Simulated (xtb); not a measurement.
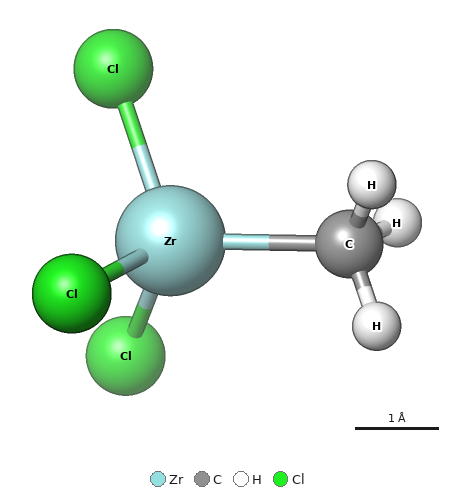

The structure as given in the input (ball-and-stick view, seen at a tilt). Sticks mark near contacts. Bond lengths as drawn: Cl–Zr 2.27 Å, C–H 1.10 Å and C–Zr 2.21 Å.

## Geometry relaxation, with input and output: CH3Cl3Zr (part 1 of 3)

System: CH3Cl3Zr.
Method: GFN2-xTB (xtb 6.7.1).

The geometry comes from this level: GFN2-xTB.

## Log
```
* xtb version 6.7.1
   ID    Z sym.   atoms
    1   40 Zr     1
    2    6 C      2
    3    1 H      3-5
    4   17 Cl     6-8

           -------------------------------------------------
          |                Calculation Setup                |
           -------------------------------------------------

          program call               : xtb input.xyz -I input.inp --ohess vtight
          coordinate file            : input.xyz
          omp threads                :                     1

           -------------------------------------------------
          |                 G F N 2 - x T B                 |
           -------------------------------------------------

      * Hamiltonian:
        H0-scaling (s, p, d)           1.850000    2.230000    2.230000
        zeta-weighting                 0.500000
      * Dispersion:
        s8                             2.700000
        a1                             0.520000
        a2                             5.000000
        s9                             5.000000
      * Repulsion:
        kExp                           1.500000    1.000000
        rExp                           1.000000
      * Coulomb:
        alpha                          2.000000
        third order                    shell-resolved
        anisotropic                    true
        a3                             3.000000
        a5                             4.000000
        cn-shift                       1.200000
        cn-exp                         4.000000
        max-rad                        5.000000

          ...................................................
          :                      SETUP                      :
          :.................................................:
          :  # basis functions                  47          :
          :  # atomic orbitals                  43          :
          :  # shells                           17          :
          :  # electrons                        32          :
          :  max. iterations                   250          :
          :  Hamiltonian                  GFN2-xTB          :
          :  restarted?                      false          :
          :  GBSA solvation                  false          :
          :  PC potential                    false          :
          :  electronic temp.          300.0000000     K    :
          :  accuracy                    1.0000000          :
          :  -> integral cutoff          0.2500000E+02      :
          :  -> integral neglect         0.1000000E-07      :
          :  -> SCF convergence          0.1000000E-05 Eh   :
          :  -> wf. convergence          0.1000000E-03 e    :
          :  Broyden damping             0.4000000          :
          :  net charge                          0          :
          :  unpaired electrons                  0          :
          ...................................................

 iter      E             dE          RMSdq      gap      omega  full diag
   1    -19.0528909 -0.190529E+02  0.148E+01    1.14       0.0  T
   2    -19.1525611 -0.996702E-01  0.520E+00    3.45       1.0  T
   3    -19.1945778 -0.420167E-01  0.398E+00    2.29       1.0  T
   4    -19.1860315  0.854637E-02  0.349E+00    1.98       1.0  T
   5    -19.1951761 -0.914466E-02  0.619E-01    2.37       1.0  T
   6    -19.1952168 -0.407254E-04  0.803E-02    2.43       1.0  T
   7    -19.1952226 -0.577341E-05  0.423E-02    2.43       1.0  T
   8    -19.1952256 -0.297917E-05  0.125E-02    2.42       2.8  T
   9    -19.1952255  0.579330E-07  0.153E-02    2.42       2.3  T
  10    -19.1952257 -0.187690E-06  0.165E-03    2.42      21.4  T
  11    -19.1952257 -0.378518E-08  0.201E-03    2.42      17.6  T
  12    -19.1952257 -0.218749E-08  0.261E-04    2.42     135.6  T
  13    -19.1952257 -0.411973E-10  0.896E-05    2.42     394.7  T

   *** convergence criteria satisfied after 13 iterations ***

         #    Occupation            Energy/Eh            Energy/eV
      -------------------------------------------------------------
         1        2.0000           -1.1015441             -29.9745
       ...           ...                  ...                  ...
        10        2.0000           -0.4546942             -12.3729
        11        2.0000           -0.4483512             -12.2003
        12        2.0000           -0.4482817             -12.1984
        13        2.0000           -0.4441394             -12.0856
        14        2.0000           -0.4439676             -12.0810
        15        2.0000           -0.4407185             -11.9926
        16        2.0000           -0.4116721             -11.2022 (HOMO)
        17                         -0.3227218              -8.7817 (LUMO)
        18                         -0.3226901              -8.7808
        19                         -0.2952766              -8.0349
        20                         -0.2952239              -8.0334
        21                         -0.2897438              -7.8843
       ...                                ...                  ...
        43                          0.8270365              22.5048
      -------------------------------------------------------------
                  HL-Gap            0.0889503 Eh            2.4205 eV
             Fermi-level           -0.3671969 Eh           -9.9919 eV

 SCC (total)                   0 d,  0 h,  0 min,  0.008 sec
 SCC setup                      ...        0 min,  0.000 sec (  0.875%)
 Dispersion                     ...        0 min,  0.000 sec (  0.295%)
 classical contributions        ...        0 min,  0.000 sec (  0.147%)
 integral evaluation            ...        0 min,  0.001 sec ( 15.928%)
 iterations                     ...        0 min,  0.004 sec ( 53.651%)
 molecular gradient             ...        0 min,  0.002 sec ( 28.167%)
 printout                       ...        0 min,  0.000 sec (  0.847%)

         :::::::::::::::::::::::::::::::::::::::::::::::::::::
         ::                     SUMMARY                     ::
         :::::::::::::::::::::::::::::::::::::::::::::::::::::
         :: total energy             -19.111216860142 Eh    ::
         :: gradient norm              0.000969289387 Eh/a0 ::
         :: HOMO-LUMO gap              2.420460581731 eV    ::
         ::.................................................::
         :: SCC energy               -19.195207984351 Eh    ::
         :: -> isotropic ES            0.051453172419 Eh    ::
         :: -> anisotropic ES         -0.004246644301 Eh    ::
         :: -> anisotropic XC         -0.000549100857 Eh    ::
         :: -> dispersion             -0.005721411532 Eh    ::
         :: repulsion energy           0.083991124208 Eh    ::
         :: add. restraining           0.000000000000 Eh    ::
         :: total charge               0.000000000000 e     ::
         :::::::::::::::::::::::::::::::::::::::::::::::::::::

      -----------------------------------------------------------
     |                   =====================                   |
     |                        A N C O P T                        |
     |                   =====================                   |
     |               Approximate Normal Coordinate               |
     |                Rational Function Optimizer                |
      -----------------------------------------------------------
      -----------------------------------------------------------
     |                   =====================                   |
     |                        A N C O P T                        |
     |                   =====================                   |
     |               Approximate Normal Coordinate               |
     |                Rational Function Optimizer                |
      -----------------------------------------------------------

          ...................................................
          :                      SETUP                      :
          :.................................................:
          :   optimization level         verytight          :
          :   max. optcycles                   200          :
          :   ANC micro-cycles                  20          :
          :   degrees of freedom                18          :
          :.................................................:
          :   RF solver                   davidson          :
          :   write xtbopt.log                true          :
          :   linear?                        false          :
          :   energy convergence         0.1000000E-06 Eh   :
          :   grad. convergence          0.2000000E-03 Eh/α :
          :   maxmium RF displ.          1.0000000          :
          :   Hlow (freq-cutoff)         0.1000000E-01      :
          :   Hmax (freq-cutoff)         5.0000000          :
          :   S6 in model hess.         20.0000000          :
          ...................................................

generating ANC from exact Hessian ...
Using Lindh-Hessian (1995)
 Shifting diagonal of input Hessian by    9.4109619017772074E-003
 Lowest  eigenvalues of input Hessian
    0.000000    0.000000    0.000000    0.000000    0.000000    0.000000
    0.010000    0.010004    0.010439    0.010747    0.010749    0.010778
    0.021258    0.021289    0.050670    0.104375    0.108131    0.108172
 Highest eigenvalues
    0.148418    0.149569    0.190279    0.657374    0.998312    0.998791

........................................................................
.............................. CYCLE    1 ..............................
........................................................................

 iter      E             dE          RMSdq      gap      omega  full diag
   1    -19.1952257 -0.191952E+02  0.294E-05    2.42       0.0  T
   2    -19.1952257 -0.116884E-11  0.428E-05    2.42     826.7  T
   3    -19.1952257 -0.227374E-12  0.365E-05    2.42     968.4  T
     SCC iter.                  ...        0 min,  0.001 sec
     gradient                   ...        0 min,  0.003 sec
 * total energy  :   -19.1112169 Eh     change       -0.6441070E-11 Eh
   gradient norm :     0.0009692 Eh/α   predicted     0.0000000E+00 (-100.00%)
   displ. norm   :     0.0206219 α      lambda       -0.9451565E-05
   maximum displ.:     0.0122537 α      in ANC's #9, #6, #14, ...

........................................................................
.............................. CYCLE    2 ..............................
........................................................................

 iter      E             dE          RMSdq      gap      omega  full diag
   1    -19.1948063 -0.191948E+02  0.760E-02    2.42       0.0  T
   2    -19.1948068 -0.540883E-06  0.527E-02    2.42       1.0  T
   3    -19.1948070 -0.153014E-06  0.142E-02    2.42       2.5  T
   4    -19.1948071 -0.109971E-06  0.901E-03    2.42       3.9  T
   5    -19.1948071 -0.367811E-07  0.461E-03    2.42       7.7  T
   6    -19.1948072 -0.152651E-07  0.239E-03    2.42      14.8  T
   7    -19.1948072 -0.123677E-07  0.107E-03    2.42      33.2  T
   8    -19.1948072 -0.105683E-08  0.378E-04    2.42      93.5  T
   9    -19.1948072 -0.204437E-09  0.151E-04    2.42     234.4  T
     SCC iter.                  ...        0 min,  0.003 sec
     gradient                   ...        0 min,  0.003 sec
 * total energy  :   -19.1112127 Eh     change        0.4152072E-05 Eh
   gradient norm :     0.0018581 Eh/α   predicted    -0.4727265E-05 (-213.85%)
   displ. norm   :     0.0101048 α      lambda       -0.9730686E-05
   maximum displ.:     0.0047488 α      in ANC's #14, #13, #9, ...

........................................................................
.............................. CYCLE    3 ..............................
........................................................................

 iter      E             dE          RMSdq      gap      omega  full diag
   1    -19.1949534 -0.191950E+02  0.449E-02    2.42       0.0  T
   2    -19.1949536 -0.201875E-06  0.273E-02    2.42       1.3  T
   3    -19.1949537 -0.843412E-07  0.844E-03    2.42       4.2  T
   4    -19.1949537 -0.196721E-07  0.581E-03    2.42       6.1  T
   5    -19.1949537 -0.172135E-07  0.224E-03    2.42      15.8  T
   6    -19.1949537 -0.443196E-08  0.131E-03    2.42      27.0  T
   7    -19.1949537 -0.526599E-08  0.576E-04    2.42      61.4  T
   8    -19.1949537 -0.386546E-09  0.219E-04    2.42     161.1  T
     SCC iter.                  ...        0 min,  0.002 sec
     gradient                   ...        0 min,  0.002 sec
 * total energy  :   -19.1112195 Eh     change       -0.6814046E-05 Eh
   gradient norm :     0.0003036 Eh/α   predicted    -0.4864274E-05 ( -28.61%)
   displ. norm   :     0.0074732 α      lambda       -0.8545801E-06
   maximum displ.:     0.0048346 α      in ANC's #9, #6, #8, ...

........................................................................
.............................. CYCLE    4 ..............................
........................................................................
```

Run time: the xtb run behind this (8 atoms in its input) took 0.41 s on one thread of Intel Xeon Platinum 8488C (Sapphire Rapids). The command was `xtb input.xyz -I input.inp --ohess vtight | tee xtb.out`. The host was shared with other jobs, which can slow a run.
